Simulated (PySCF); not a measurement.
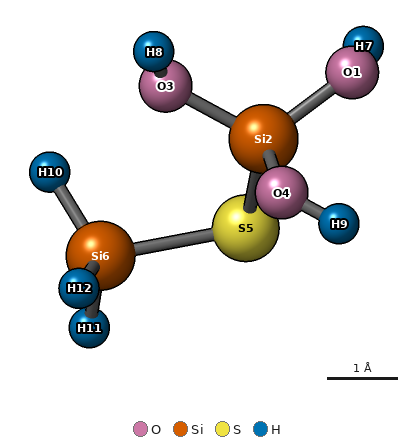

The starting structure (ball-and-stick view, seen at a tilt; atoms are numbered from 1 in the order of the input). Bond lengths as drawn: H–O 0.95 Å, H–Si 1.46 Å, O–Si 1.62 Å and S–Si 2.14 Å.

Run report: Si2H6SO3, geometry relaxation

- system: Si2H6SO3
- method: PBE0-D3(BJ)/def2-SVP geometry optimisation, gas phase (PySCF 2.14.0)

## Log
```
step   0  E = -1205.55410554  max force = 0.016958
step   1  E = -1205.55850379  max force = 0.002667
step   2  E = -1205.55868519  max force = 0.001027
step   3  E = -1205.55879188  max force = 0.001142
step   4  E = -1205.55885431  max force = 0.001065
step   5  E = -1205.55895234  max force = 0.000834
step   6  E = -1205.55898949  max force = 0.000739
step   7  E = -1205.55899980  max force = 0.000348
optimisation converged
```

## Trajectory as extended XYZ (Å, eV, eV/Å), 8 frames, from step=0 to step=7
```
12
Properties=species:S:1:pos:R:3:forces:R:3 step=0 energy=-32804.79813
O    -2.2447   -1.1854   -0.3933   -0.7452  -0.2152  -0.2352
Si   -1.0327   -0.1303   -0.1671    0.8302  -0.3437  -0.5116
O    -0.6299    0.1329    1.3795    0.4801  -0.0759   0.8029
O    -1.5304    1.2885   -0.7672   -0.1885   0.8720   0.0553
S     0.7484   -0.8846   -1.0747   -0.3680  -0.2504  -0.2664
Si    2.2368    0.0991    0.1090   -0.7058  -0.3316  -0.2499
H    -2.0872   -2.1226   -0.3194    0.1454  -0.3761   0.0622
H    -1.2214    0.6401    1.9306   -0.2359   0.2556   0.1920
H    -1.8878    1.3230   -1.6502   -0.1558  -0.0270  -0.3591
H     2.2266   -0.4626    1.4519    0.1969  -0.1559   0.6390
H     3.4535   -0.2291   -0.6185    0.7113  -0.0364  -0.2103
H     1.9687    1.5310    0.1194    0.0353   0.6846   0.0811
12
Properties=species:S:1:pos:R:3:forces:R:3 step=1 energy=-32804.91782
O    -2.2698   -1.1840   -0.4507   -0.0220   0.0128  -0.0047
Si   -1.0393   -0.1073   -0.2227   -0.1372  -0.0479   0.0554
O    -0.6302    0.1737    1.3519    0.0176  -0.0455  -0.0343
O    -1.5691    1.3349   -0.8163    0.0494  -0.0245  -0.0071
S     0.6985   -0.9369   -1.1282    0.0562   0.0566   0.0528
Si    2.1915    0.0152    0.1120    0.0613   0.0406  -0.0087
H    -2.0640   -2.1168   -0.3343    0.0411   0.0507   0.0021
H    -1.1968    0.7746    1.8470    0.0201   0.0346  -0.0534
H    -1.9623    1.3290   -1.6941   -0.0088  -0.0239   0.0215
H     2.2520   -0.5516    1.4874   -0.0350  -0.0250  -0.0213
H     3.4842   -0.2592   -0.5819   -0.0159  -0.0082  -0.0109
H     1.9768    1.4901    0.1698   -0.0269  -0.0203   0.0085
12
Properties=species:S:1:pos:R:3:forces:R:3 step=2 energy=-32804.92275
O    -2.2675   -1.1898   -0.4397   -0.0227   0.0216   0.0013
Si   -1.0412   -0.1071   -0.2271   -0.0318  -0.0194  -0.0082
O    -0.6145    0.1913    1.3380   -0.0055  -0.0528   0.0292
O    -1.5790    1.3278   -0.8274    0.0187   0.0087  -0.0116
S     0.7018   -0.9209   -1.1379    0.0211   0.0111  -0.0009
Si    2.1896    0.0125    0.1196    0.0087   0.0253   0.0062
H    -2.0465   -2.1177   -0.3189    0.0273  -0.0108   0.0019
H    -1.1708    0.8102    1.8217    0.0128   0.0454  -0.0197
H    -1.9836    1.3089   -1.6995   -0.0203  -0.0101   0.0051
H     2.2478   -0.6010    1.4743   -0.0039  -0.0121  -0.0037
H     3.4811   -0.2331   -0.5864   -0.0059  -0.0004  -0.0033
H     1.9542    1.4807    0.2231    0.0014  -0.0064   0.0037
12
Properties=species:S:1:pos:R:3:forces:R:3 step=3 energy=-32804.92566
O    -2.2601   -1.2019   -0.4273   -0.0041  -0.0136   0.0082
Si   -1.0440   -0.1055   -0.2339    0.0470   0.0220  -0.0408
O    -0.6030    0.2135    1.3229   -0.0367  -0.0401   0.0587
O    -1.6011    1.3183   -0.8424    0.0008   0.0179  -0.0125
S     0.7067   -0.8967   -1.1524   -0.0095  -0.0061  -0.0237
Si    2.1888    0.0093    0.1310   -0.0278  -0.0050   0.0105
H    -2.0161   -2.1239   -0.3029    0.0007  -0.0213  -0.0047
H    -1.1418    0.8620    1.7879    0.0197   0.0323  -0.0070
H    -2.0267    1.2816   -1.7038   -0.0222  -0.0008   0.0043
H     2.2506   -0.6616    1.4580    0.0114   0.0047   0.0070
H     3.4779   -0.2023   -0.5894    0.0064   0.0037   0.0023
H     1.9401    1.4690    0.2923    0.0144   0.0062  -0.0023
12
Properties=species:S:1:pos:R:3:forces:R:3 step=4 energy=-32804.92735
O    -2.2512   -1.2142   -0.4230    0.0144  -0.0248   0.0081
Si   -1.0452   -0.1049   -0.2389    0.0547   0.0304  -0.0319
O    -0.6005    0.2227    1.3159   -0.0441  -0.0260   0.0450
O    -1.6197    1.3119   -0.8484    0.0018   0.0110  -0.0071
S     0.7107   -0.8789   -1.1633   -0.0150  -0.0028  -0.0227
Si    2.1881    0.0092    0.1385   -0.0284  -0.0238   0.0071
H    -1.9913   -2.1325   -0.3010   -0.0127  -0.0144  -0.0087
H    -1.1215    0.8968    1.7650    0.0199   0.0209  -0.0034
H    -2.0654    1.2643   -1.6991   -0.0200   0.0019   0.0053
H     2.2484   -0.6885    1.4520    0.0110   0.0124   0.0084
H     3.4780   -0.1896   -0.5843    0.0077   0.0042   0.0042
H     1.9409    1.4655    0.3268    0.0107   0.0111  -0.0045
12
Properties=species:S:1:pos:R:3:forces:R:3 step=5 energy=-32804.93002
O    -2.2299   -1.2406   -0.4238    0.0429  -0.0210   0.0064
Si   -1.0453   -0.1062   -0.2477    0.0226   0.0181   0.0060
O    -0.6026    0.2294    1.3077   -0.0362   0.0010   0.0020
O    -1.6534    1.2996   -0.8517    0.0105  -0.0022  -0.0024
S     0.7197   -0.8466   -1.1827   -0.0094   0.0067  -0.0123
Si    2.1856    0.0126    0.1520   -0.0111  -0.0396  -0.0013
H    -1.9444   -2.1533   -0.3145   -0.0253   0.0016  -0.0131
H    -1.0803    0.9555    1.7233    0.0120  -0.0001   0.0001
H    -2.1426    1.2352   -1.6773   -0.0114   0.0032   0.0071
H     2.2330   -0.7115    1.4518    0.0037   0.0172   0.0066
H     3.4812   -0.1796   -0.5630    0.0041   0.0029   0.0052
H     1.9504    1.4672    0.3658   -0.0024   0.0121  -0.0044
12
Properties=species:S:1:pos:R:3:forces:R:3 step=6 energy=-32804.93103
O    -2.2175   -1.2538   -0.4317    0.0380  -0.0046   0.0060
Si   -1.0433   -0.1091   -0.2511   -0.0096  -0.0015   0.0224
O    -0.6077    0.2250    1.3072   -0.0158   0.0077  -0.0181
O    -1.6645    1.2940   -0.8485    0.0132  -0.0039  -0.0037
S     0.7256   -0.8345   -1.1902   -0.0001   0.0075  -0.0027
Si    2.1832    0.0162    0.1586    0.0033  -0.0239  -0.0035
H    -1.9254   -2.1658   -0.3352   -0.0182   0.0065  -0.0116
H    -1.0591    0.9768    1.7060    0.0022  -0.0058   0.0003
H    -2.1777    1.2250   -1.6589   -0.0053   0.0014   0.0055
H     2.2163   -0.7017    1.4622   -0.0011   0.0101   0.0029
H     3.4849   -0.1842   -0.5432    0.0002   0.0011   0.0037
H     1.9564    1.4738    0.3649   -0.0069   0.0054  -0.0012
12
Properties=species:S:1:pos:R:3:forces:R:3 step=7 energy=-32804.93131
O    -2.2130   -1.2571   -0.4395    0.0176   0.0050   0.0048
Si   -1.0411   -0.1117   -0.2517   -0.0179  -0.0095   0.0149
O    -0.6117    0.2193    1.3087   -0.0007   0.0044  -0.0146
O    -1.6621    1.2928   -0.8459    0.0097  -0.0005  -0.0050
S     0.7291   -0.8344   -1.1901    0.0038   0.0026   0.0033
Si    2.1821    0.0181    0.1618    0.0063  -0.0025  -0.0025
H    -1.9241   -2.1707   -0.3518   -0.0060   0.0040  -0.0079
H    -1.0548    0.9783    1.7028   -0.0033  -0.0037  -0.0003
H    -2.1841    1.2249   -1.6508   -0.0026  -0.0006   0.0032
H     2.2064   -0.6865    1.4726   -0.0021   0.0014   0.0008
H     3.4878   -0.1897   -0.5303   -0.0009  -0.0002   0.0018
H     1.9567    1.4783    0.3543   -0.0040  -0.0004   0.0015
```

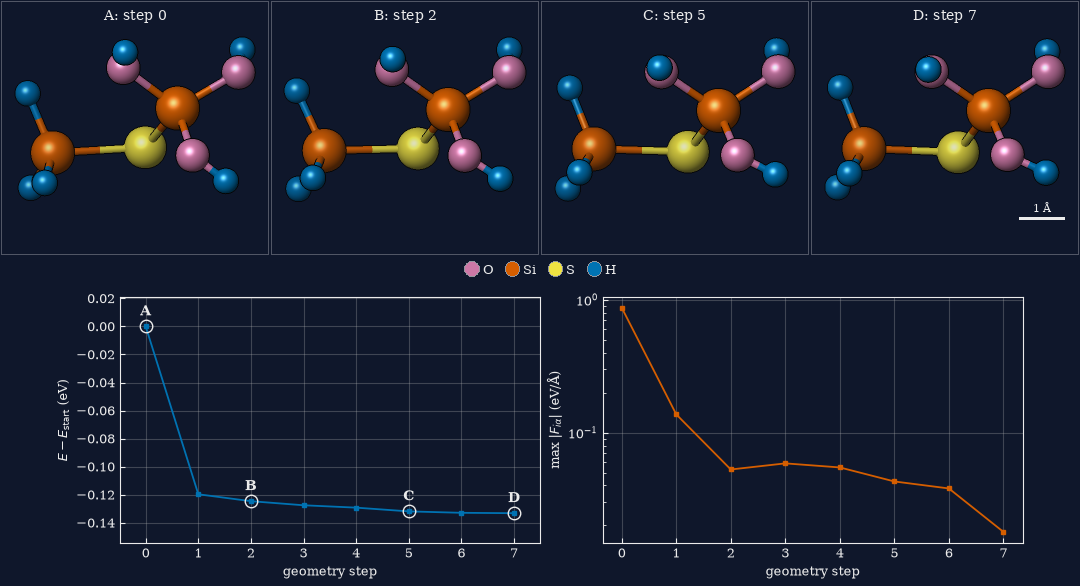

Frames of the relaxation (ball-and-stick view, seen at a tilt) above the curves, on which the letters mark them (steps are counted from 0).

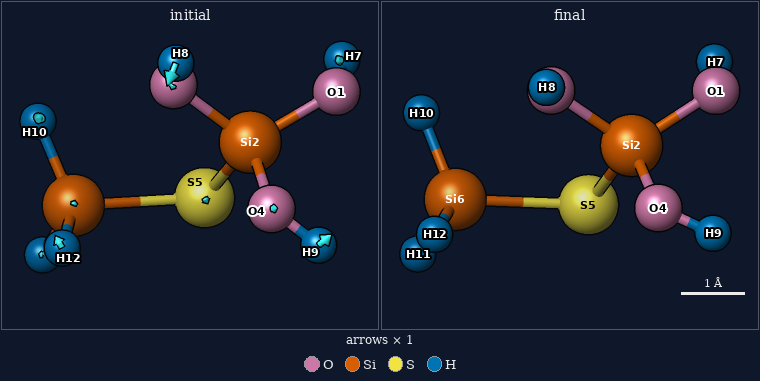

Before (left) and after (right) the relaxation, at one scale (ball-and-stick view, seen at a tilt). The teal arrows give the displacements, at true length. H8 moves most after the best rigid fit: 0.43 Å. By element the largest moves are H 0.43 Å, O 0.13 Å, S 0.13 Å, Si 0.11 Å. Among the contacts that change: Si6–H10 1.456 → 1.488 Å, O1–Si2 1.623 → 1.649 Å, S5–Si6 2.141 → 2.160 Å, O1–H7 0.953 → 0.962 Å. Among the angles that change: Si2–O1–H7 120.3° → 115.8°, Si2–O3–H8 118.9° → 115.1°, H10–Si6–H11 112.3° → 109.2°. The energy falls by 0.133 eV in 7 geometry steps. The largest force component goes from 0.87 to 0.018 eV/Å. (Atoms are counted from 1 in the order of the input.)

The run was set up as follows.

## The input
```
{"job": {"xc": "PBE0", "basis": "def2-SVP", "d3": "d3bj", "grid": 2, "kind": "geom"}, "charge": 0, "multiplicity": 1}
O     -2.244743    -1.185449    -0.393317
Si    -1.032666    -0.130321    -0.167064
O     -0.629868     0.132940     1.379451
O     -1.530365     1.288542    -0.767206
S      0.748379    -0.884609    -1.074680
Si     2.236842     0.099055     0.109020
H     -2.087181    -2.122577    -0.319440
H     -1.221435     0.640154     1.930627
H     -1.887792     1.322985    -1.650176
H      2.226553    -0.462608     1.451898
H      3.453549    -0.229073    -0.618525
H      1.968728     1.530961     0.119412
```

The first line tells a small driver script what to run in PySCF; the rest is the geometry in Å.

Launch command:
```bash
OMP_NUM_THREADS=1 python <driver script> task.json out
```

## Key numbers

- outcome: converged
- total energy: −1205.559000 hartree
- dipole moment: 1.15 D
- point group: C1
- hardware: 1 CPU thread, shared host
- wall time: 1.9 min
- peak memory: 0.62 GiB

Hardware: one thread of Arm Neoverse N1. The machine was shared with other jobs.
